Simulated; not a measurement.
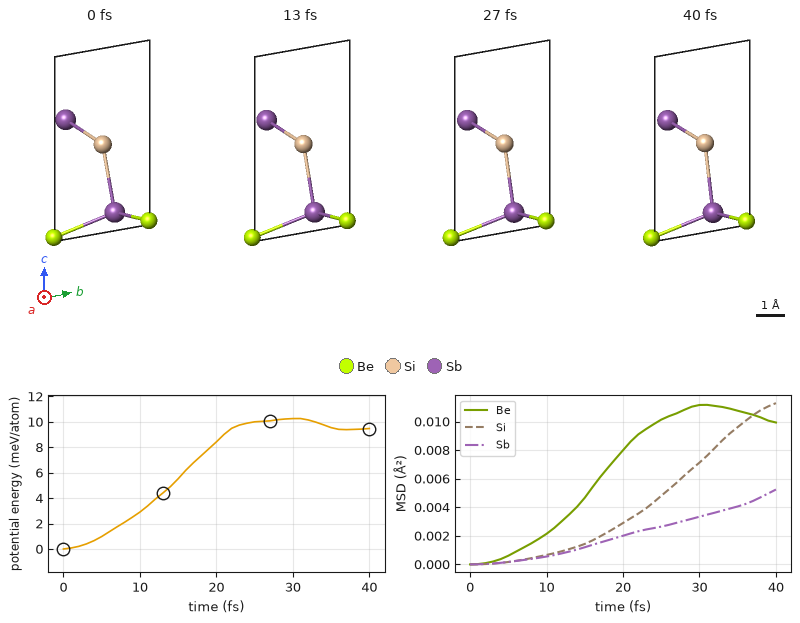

First-principles dynamics of a 4-atom cell of BeSiSb₂, 40 fs long. Frames and the history of the run. The picture is a ball-and-stick view of the reduced simulation cell, seen along the a axis. Bonds to atoms that aren't drawn are left out. Lengths and directions refer to the drawn axes.

Computed with DFT, PBE, plane waves, PAW. Settings: plane-wave cutoff 420 eV; k-point mesh 4 × 4 × 4; Fermi-Dirac smearing 0.02 eV; Langevin thermostat (NVT); set temperature 200 K; time step 1 fs.

Q: What do the frames and curves show?

A: Over the second half the temperature averages 153 K (spread ±33 K). The potential energy in the second half lies on average 9.7 meV per atom above the first frame. Root-mean-square distances from the starting positions over the second half, with the common drift of all atoms taken out: Be 0.10 Å, Si 0.08 Å, Sb 0.06 Å. The run lasts only 40 fs, too short to tell vibration from diffusion.

The run took 76 s on 4 threads of Arm Neoverse N1 (shared host), peak memory 0.43 GiB.
